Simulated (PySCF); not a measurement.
**Run report: AlNH2Cl, single-point calculation**

- system: AlNH2Cl, multiplicity 2
- method: PBE0/def2-TZVPP, UKS, dispersion D4 (PySCF 2.14.0)

The geometry was optimised with PBE0-D4/def2-TZVP.

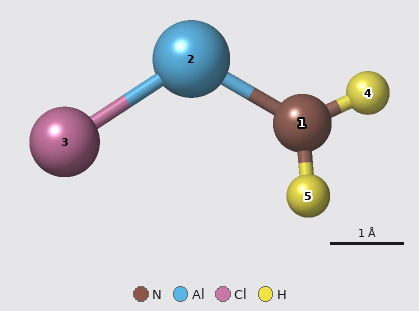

The structure as given in the input (ball-and-stick view, seen at a tilt; atoms are numbered from 1 in the order of the input). Sticks mark near contacts. Bond lengths as drawn: Al–Cl 2.12 Å, Al–N 1.76 Å and H–N 1.01 Å.

Input (job.py)
```python
# [NH2][Al][Cl]
from pyscf import gto, dft

molecule = gto.M(
    atom='geometry.xyz',
    basis='def2-tzvpp',
    max_memory=1860,
    spin=1,
    verbose=3,
    charge=0,
)

mf = dft.UKS(molecule, xc='pbe0')
mf.disp = 'd4'
mf.grids.level = 5
mf.conv_tol = 1e-10
mf.kernel()
if not mf.converged:
    mf = mf.newton().run(mf.mo_coeff, mf.mo_occ)

e_final = mf.e_tot
print('Final energy', e_final)
```

File geometry.xyz
```
5

N     -0.514594     0.454890    -0.215202
Al     0.410866    -0.350307     1.053784
Cl     1.934939    -1.675475     0.422536
H     -1.264558     1.107325    -0.055315
H     -0.359143     0.318974    -1.202658
```

Run on 1 thread of Arm Neoverse V1, 24 GiB of memory available, shared host.

Launched with:
```bash
OMP_NUM_THREADS=1 python job.py
```

Output
```
WARN: HOMO -0.173641629467561 >= LUMO -0.173641629467561

converged SCF energy = -758.374887355996  <S^2> = 0.7520629  2S+1 = 2.0020618
Final energy -758.374887355996
```

Key numbers

| quantity | value |
| --- | --- |
| outcome | converged |
| total energy | −758.374887 hartree |
| dispersion energy | −0.002949 hartree |
| basis functions | 143 |
| ⟨S²⟩ | 0.752 |
| dipole moment | 2.29 D |
| wall time | 49 s |
| peak memory | 0.93 GiB |
